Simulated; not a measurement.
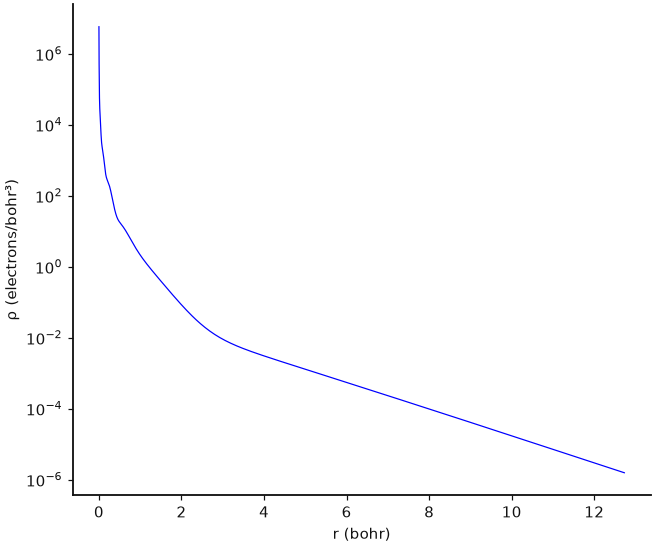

System: atomic lawrencium (Lr), configuration [Rn] 5f14 6d1.25 7s0.75 7p1. Level of theory: scalar-relativistic Kohn-Sham, r2SCAN, spin-unpolarised, spherical densities, finite nucleus. Computed with the in-house radial solver.

The plot shows the electron density ρ(r) on a logarithmic scale.

Question: What does the plot show?

Answer: The density falls from 5.8×10⁶ electrons/bohr³ at the inner end (r = 0.00049 bohr) to 0.001 at r = 5.30 bohr, a common measure of the size of an atom or ion. The highest occupied orbital, 7p (⟨r⟩ = 5.37 bohr, −1.82 eV), is also the most diffuse and sets the fall-off far out: over the last part drawn ln ρ falls by 0.88 per bohr, against 2√(−2ε) = 0.73 for the pure exponential. The steps in the slope mark the shells; the radial density has its minima at 0.014, 0.063, 0.18 and 0.49 bohr.

Timing: the run behind this took 0.22 s on one thread of Intel Xeon Platinum 8375C. The host was shared with other jobs.
